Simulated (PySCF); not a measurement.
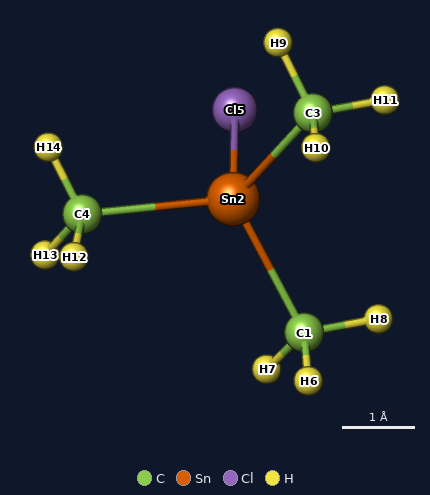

*The starting structure (ball-and-stick view, seen at a tilt; atoms are numbered from 1 in the order of the input). Sticks mark near contacts.*

**C3H9ClSn: geometry relaxation**

The run: geometry relaxation of C3H9ClSn. Method and program: PBE0-D3(BJ)/def2-SVP geometry optimisation, gas phase (PySCF 2.14.0).

### The input
```
{"job": {"xc": "PBE0", "basis": "def2-SVP", "d3": "d3bj", "grid": 1, "maxiter": 30, "shake": 0.01, "kind": "geom"}, "charge": 0, "multiplicity": 1}
C     -1.412080     1.492660    -0.455280
Sn     0.060630     0.118490     0.355640
C      1.998400     0.234990    -0.668940
C     -0.651750    -1.935430     0.581160
Cl     0.467500     0.861380     2.520980
H     -1.685040     1.249530    -1.480470
H     -2.319800     1.484350     0.148860
H     -1.017800     2.531410    -0.451540
H      2.732930    -0.387130    -0.125300
H      1.921250    -0.097420    -1.677380
H      2.366070     1.258200    -0.637810
H     -0.898360    -2.363310    -0.380520
H     -1.616250    -1.921000     1.174940
H      0.047150    -2.541810     1.087900
```

The first line tells a small driver script what to run in PySCF; the rest is the geometry in Å.

Launched with:
```bash
OMP_NUM_THREADS=1 python <driver script> task.json out
```

### The program's output
```
step   0  E = -793.75874783  max force = 0.039168
step   1  E = -793.76361333  max force = 0.010169
step   2  E = -793.76435804  max force = 0.004720
step   3  E = -793.76454214  max force = 0.001458
step   4  E = -793.76464568  max force = 0.002109
step   5  E = -793.76472000  max force = 0.001601
step   6  E = -793.76475693  max force = 0.000615
step   7  E = -793.76477981  max force = 0.000655
step   8  E = -793.76478267  max force = 0.000875
step   9  E = -793.76478205  max force = 0.000486
step  10  E = -793.76478233  max force = 0.000225
optimisation converged
```

### Trajectory as extended XYZ (Å, eV, eV/Å), 11 frames, from step=0 to step=10
```
14
Properties=species:S:1:pos:R:3:forces:R:3 step=0 energy=-21599.27569
C    -1.4121    1.4927   -0.4553    0.4968   0.4073   0.2353
Sn    0.0606    0.1185    0.3556    0.0828  -0.4737  -1.0452
C     1.9984    0.2350   -0.6689   -0.2521  -0.0585   1.6712
C    -0.6518   -1.9354    0.5812   -2.0141   1.6251   0.2123
Cl    0.4675    0.8614    2.5210    0.1575   0.2394   0.7131
H    -1.6850    1.2495   -1.4805   -0.0164  -0.2277  -0.3887
H    -2.3198    1.4844    0.1489   -0.2231  -0.0940   0.2475
H    -1.0178    2.5314   -0.4515   -0.0001  -0.3969   0.0647
H     2.7329   -0.3871   -0.1253   -0.2220   0.0065  -0.1096
H     1.9212   -0.0974   -1.6774   -0.1295  -0.4021  -1.2231
H     2.3661    1.2582   -0.6378    0.0144   0.4288  -0.0536
H    -0.8984   -2.3633   -0.3805    0.0067  -0.2433  -0.6655
H    -1.6162   -1.9210    1.1749    0.9023   0.0689  -0.4299
H     0.0471   -2.5418    1.0879    1.1967  -0.8799   0.7715
14
Properties=species:S:1:pos:R:3:forces:R:3 step=1 energy=-21599.40809
C    -1.0109    1.6535   -0.5986   -0.2492   0.0089   0.0042
Sn    0.1052    0.0704    0.3027   -0.0450   0.1530   0.2348
C     2.0144   -0.2291   -0.5996    0.0839   0.0798  -0.3044
C    -1.1391   -1.6274    0.6709    0.5229  -0.3172   0.1534
Cl    0.6227    0.8445    2.5135   -0.0010  -0.0878  -0.2281
H    -1.3003    1.3924   -1.6287    0.0402  -0.0099   0.0325
H    -1.9289    1.8260   -0.0108    0.1393   0.0086  -0.0690
H    -0.4158    2.5728   -0.6158    0.0371   0.1166  -0.0002
H     2.6056   -0.9500   -0.0248    0.0421  -0.0711   0.0652
H     1.9249   -0.5814   -1.6440   -0.0367   0.0576   0.2047
H     2.5341    0.7423   -0.5975   -0.0011  -0.0920  -0.0078
H    -1.4985   -2.0880   -0.2627   -0.0214   0.0619   0.0956
H    -1.9773   -1.2597    1.2767   -0.0818  -0.1662   0.0224
H    -0.5366   -2.3667    1.2460   -0.4294   0.2579  -0.2033
14
Properties=species:S:1:pos:R:3:forces:R:3 step=2 energy=-21599.42836
C    -1.0159    1.6778   -0.5936    0.0037  -0.0310   0.0093
Sn    0.1039    0.0817    0.3108   -0.1191   0.0229   0.0432
C     2.0153   -0.2290   -0.6075   -0.0105  -0.0041  -0.0410
C    -1.1312   -1.6420    0.6797    0.2427   0.0553   0.0067
Cl    0.6483    0.8438    2.5000    0.0285  -0.0164  -0.0330
H    -1.3036    1.4109   -1.6217    0.0200  -0.0099   0.0059
H    -1.9286    1.8568   -0.0080    0.0070   0.0070   0.0128
H    -0.4194    2.6005   -0.6164    0.0082  -0.0147   0.0118
H     2.6033   -0.9571   -0.0322   -0.0276  -0.0036   0.0059
H     1.9077   -0.5839   -1.6432   -0.0240  -0.0062   0.0210
H     2.5482    0.7326   -0.6141    0.0035  -0.0116   0.0014
H    -1.4901   -2.0913   -0.2564   -0.0264   0.0209  -0.0253
H    -1.9848   -1.3114    1.2864   -0.0422  -0.0388  -0.0013
H    -0.5536   -2.3897    1.2436   -0.0638   0.0301  -0.0175
14
Properties=species:S:1:pos:R:3:forces:R:3 step=3 energy=-21599.43337
C    -1.0167    1.6860   -0.5798    0.0270   0.0133  -0.0067
Sn    0.0996    0.0913    0.3190   -0.0270   0.0484   0.0095
C     1.9971   -0.2348   -0.6147    0.0034  -0.0246   0.0269
C    -1.1131   -1.6363    0.6766   -0.0375   0.0513  -0.0265
Cl    0.6757    0.8417    2.4969    0.0293   0.0134   0.0406
H    -1.3035    1.4148   -1.6066    0.0011   0.0035   0.0006
H    -1.9260    1.8711    0.0072   -0.0287   0.0127   0.0175
H    -0.4149    2.6058   -0.6058   -0.0042  -0.0267   0.0074
H     2.5769   -0.9702   -0.0394   -0.0209   0.0089  -0.0164
H     1.8711   -0.5931   -1.6450   -0.0030  -0.0232  -0.0461
H     2.5437    0.7181   -0.6284    0.0143   0.0040  -0.0078
H    -1.4706   -2.0715   -0.2667   -0.0124  -0.0038  -0.0333
H    -1.9771   -1.3325    1.2843   -0.0118  -0.0023  -0.0129
H    -0.5429   -2.3906    1.2297    0.0703  -0.0750   0.0472
14
Properties=species:S:1:pos:R:3:forces:R:3 step=4 energy=-21599.43618
C    -1.0192    1.7009   -0.5618    0.0097   0.0076   0.0100
Sn    0.0970    0.1026    0.3287    0.0254   0.0256   0.0047
C     1.9817   -0.2436   -0.6272   -0.0252  -0.0119   0.0291
C    -1.1011   -1.6363    0.6737   -0.1085   0.0139  -0.0222
Cl    0.7071    0.8416    2.5019    0.0044   0.0080   0.0162
H    -1.3081    1.4293   -1.5879   -0.0051   0.0054   0.0028
H    -1.9262    1.8927    0.0275   -0.0128   0.0045   0.0064
H    -0.4113    2.6158   -0.5904    0.0041  -0.0049   0.0063
H     2.5533   -0.9867   -0.0544   -0.0024  -0.0023  -0.0104
H     1.8387   -0.6054   -1.6545    0.0019  -0.0128  -0.0357
H     2.5446    0.6996   -0.6491    0.0092   0.0025  -0.0116
H    -1.4571   -2.0582   -0.2773    0.0141  -0.0045  -0.0122
H    -1.9723   -1.3553    1.2830    0.0113   0.0158  -0.0078
H    -0.5278   -2.3975    1.2153    0.0739  -0.0470   0.0246
14
Properties=species:S:1:pos:R:3:forces:R:3 step=5 energy=-21599.43820
C    -1.0204    1.7215   -0.5347    0.0034   0.0085   0.0169
Sn    0.0954    0.1141    0.3383    0.0301  -0.0039  -0.0054
C     1.9609   -0.2570   -0.6456   -0.0167  -0.0061   0.0065
C    -1.0895   -1.6373    0.6682   -0.0823  -0.0269  -0.0035
Cl    0.7402    0.8380    2.5067   -0.0169   0.0052   0.0005
H    -1.3156    1.4547   -1.5602   -0.0063   0.0071   0.0036
H    -1.9233    1.9192    0.0596    0.0046  -0.0034   0.0021
H    -0.4044    2.6307   -0.5636    0.0024   0.0059   0.0046
H     2.5246   -1.0102   -0.0782    0.0088  -0.0051  -0.0084
H     1.7974   -0.6208   -1.6701    0.0026   0.0020  -0.0060
H     2.5436    0.6739   -0.6784    0.0032  -0.0025  -0.0115
H    -1.4415   -2.0457   -0.2910    0.0233  -0.0049   0.0071
H    -1.9645   -1.3784    1.2817    0.0196   0.0136   0.0032
H    -0.5036   -2.4030    1.1947    0.0243   0.0105  -0.0099
14
Properties=species:S:1:pos:R:3:forces:R:3 step=6 energy=-21599.43921
C    -1.0192    1.7358   -0.5140    0.0012   0.0090   0.0094
Sn    0.0950    0.1185    0.3416    0.0316  -0.0213  -0.0181
C     1.9490   -0.2669   -0.6605   -0.0119   0.0004  -0.0001
C    -1.0853   -1.6388    0.6638   -0.0268  -0.0261   0.0017
Cl    0.7525    0.8335    2.5091   -0.0185   0.0018  -0.0048
H    -1.3210    1.4773   -1.5398   -0.0050   0.0077   0.0037
H    -1.9181    1.9343    0.0862    0.0097  -0.0055   0.0036
H    -0.3982    2.6415   -0.5400    0.0006   0.0084   0.0040
H     2.5101   -1.0268   -0.0993    0.0081  -0.0048  -0.0045
H     1.7725   -0.6298   -1.6836   -0.0032   0.0068   0.0073
H     2.5433    0.6565   -0.7006   -0.0024  -0.0021  -0.0065
H    -1.4339   -2.0422   -0.2987    0.0129  -0.0041   0.0116
H    -1.9594   -1.3899    1.2819    0.0123   0.0041   0.0074
H    -0.4879   -2.4033    1.1812   -0.0087   0.0259  -0.0147
14
Properties=species:S:1:pos:R:3:forces:R:3 step=7 energy=-21599.43983
C    -1.0148    1.7519   -0.4899    0.0021   0.0017  -0.0006
Sn    0.0960    0.1192    0.3409   -0.0043  -0.0230  -0.0183
C     1.9368   -0.2774   -0.6791    0.0139   0.0025  -0.0093
C    -1.0827   -1.6418    0.6586    0.0337  -0.0012   0.0019
Cl    0.7596    0.8244    2.5095   -0.0095  -0.0020  -0.0044
H    -1.3270    1.5086   -1.5162   -0.0026   0.0062   0.0029
H    -1.9075    1.9480    0.1202    0.0080  -0.0041   0.0065
H    -0.3885    2.6543   -0.5092    0.0006   0.0054   0.0048
H     2.4977   -1.0445   -0.1272    0.0034  -0.0014  -0.0026
H     1.7455   -0.6366   -1.7011   -0.0063   0.0060   0.0109
H     2.5408    0.6394   -0.7260   -0.0058  -0.0013  -0.0008
H    -1.4298   -2.0435   -0.3047   -0.0053  -0.0024   0.0084
H    -1.9531   -1.3996    1.2836   -0.0010  -0.0049   0.0065
H    -0.4738   -2.4027    1.1680   -0.0269   0.0186  -0.0058
14
Properties=species:S:1:pos:R:3:forces:R:3 step=8 energy=-21599.43991
C    -1.0104    1.7612   -0.4734    0.0001   0.0005  -0.0073
Sn    0.0972    0.1163    0.3371   -0.0044  -0.0169  -0.0197
C     1.9319   -0.2832   -0.6940    0.0113   0.0048  -0.0032
C    -1.0832   -1.6435    0.6558    0.0450   0.0107   0.0019
Cl    0.7615    0.8140    2.5074    0.0012  -0.0028  -0.0003
H    -1.3315    1.5320   -1.5001   -0.0007   0.0045   0.0026
H    -1.8973    1.9534    0.1461    0.0037  -0.0008   0.0063
H    -0.3805    2.6614   -0.4858    0.0003   0.0002   0.0044
H     2.4947   -1.0544   -0.1498   -0.0022   0.0007  -0.0004
H     1.7312   -0.6380   -1.7156   -0.0061   0.0020   0.0050
H     2.5389    0.6314   -0.7434   -0.0064   0.0014   0.0026
H    -1.4333   -2.0466   -0.3056   -0.0135  -0.0011   0.0029
H    -1.9495   -1.4017    1.2864   -0.0074  -0.0050   0.0021
H    -0.4703   -2.4025    1.1622   -0.0211   0.0021   0.0031
14
Properties=species:S:1:pos:R:3:forces:R:3 step=9 energy=-21599.43989
C    -1.0080    1.7624   -0.4695   -0.0007  -0.0015  -0.0037
Sn    0.0985    0.1128    0.3335   -0.0111  -0.0087  -0.0106
C     1.9322   -0.2832   -0.6994    0.0105   0.0026  -0.0017
C    -1.0846   -1.6442    0.6559    0.0250   0.0113   0.0019
Cl    0.7626    0.8078    2.5048    0.0045  -0.0017   0.0012
H    -1.3331    1.5394   -1.4963   -0.0001   0.0021   0.0018
H    -1.8923    1.9524    0.1544    0.0008   0.0015   0.0042
H    -0.3769    2.6617   -0.4787    0.0011  -0.0015   0.0039
H     2.4969   -1.0549   -0.1579   -0.0024   0.0011  -0.0010
H     1.7296   -0.6354   -1.7213   -0.0020  -0.0005  -0.0010
H     2.5370    0.6328   -0.7472   -0.0034   0.0012   0.0013
H    -1.4396   -2.0490   -0.3029   -0.0100   0.0004  -0.0008
H    -1.9487   -1.3989    1.2885   -0.0053  -0.0008  -0.0009
H    -0.4742   -2.4040    1.1632   -0.0069  -0.0056   0.0056
14
Properties=species:S:1:pos:R:3:forces:R:3 step=10 energy=-21599.43990
C    -1.0075    1.7617   -0.4689   -0.0012  -0.0005  -0.0005
Sn    0.0989    0.1115    0.3326   -0.0053  -0.0068  -0.0097
C     1.9329   -0.2825   -0.7009    0.0042   0.0020   0.0006
C    -1.0853   -1.6440    0.6564    0.0116   0.0041   0.0023
Cl    0.7645    0.8055    2.5039    0.0034  -0.0006   0.0008
H    -1.3336    1.5401   -1.4956    0.0000   0.0013   0.0011
H    -1.8911    1.9516    0.1561    0.0009   0.0020   0.0028
H    -0.3759    2.6607   -0.4775    0.0007  -0.0007   0.0031
H     2.4982   -1.0541   -0.1600   -0.0010   0.0004  -0.0008
H     1.7303   -0.6340   -1.7230   -0.0007  -0.0005  -0.0024
H     2.5364    0.6344   -0.7477   -0.0019   0.0010   0.0004
H    -1.4425   -2.0489   -0.3016   -0.0065   0.0016  -0.0003
H    -1.9488   -1.3971    1.2894   -0.0021   0.0010  -0.0021
H    -0.4770   -2.4052    1.1640   -0.0022  -0.0044   0.0046
```

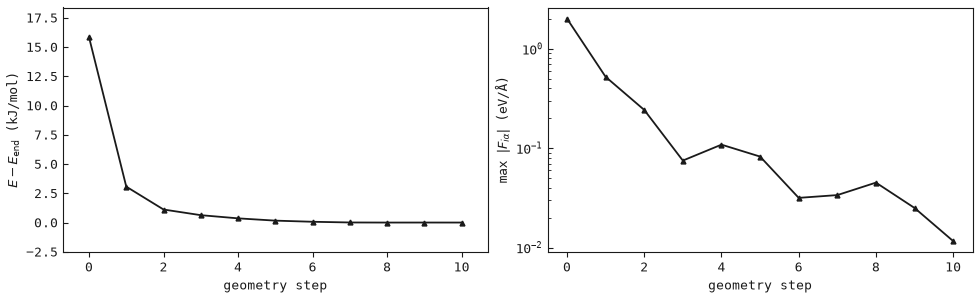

*Progress of the relaxation, step by step (steps are counted from 0).*

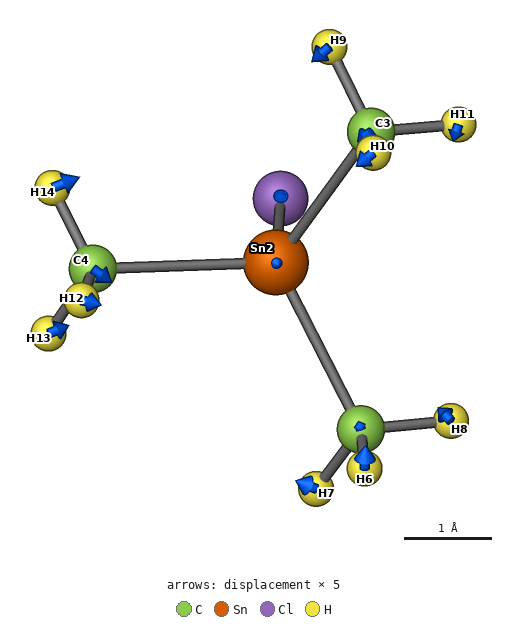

*The starting structure with the displacements as blue arrows, magnified 5 times (ball-and-stick view, seen at a tilt). The two geometries are laid on each other by the best rigid fit.*

The largest move after the best rigid fit is that of H14, 0.070 Å. By element the largest moves are H 0.070 Å, C 0.057 Å, Cl 0.032 Å, Sn 0.019 Å. Among the contacts that change: Sn2–C3 2.195 → 2.142 Å, Sn2–Cl5 2.325 → 2.375 Å, C4–H14 1.055 → 1.099 Å, Sn2–C4 2.186 → 2.142 Å. Among the angles that change: H12–C4–H13 106.1° → 109.2°, Sn2–C4–H14 111.9° → 109.4°, Sn2–C1–H6 112.4° → 110.3°. The energy falls by 15.8 kJ/mol in 10 geometry steps. Largest force component: 2 eV/Å at the start, 0.012 eV/Å at the end. (Atoms are counted from 1 in the order of the input.)

### Summary

| quantity | value |
| --- | --- |
| outcome | converged |
| total energy | −793.764782 hartree |
| dipole moment | 3.33 D |
| hardware | 1 CPU thread, shared host |
| wall time | 83 s |
| peak memory | 0.57 GiB |

Hardware used: one thread of Arm Neoverse V2. The machine was shared with other jobs.
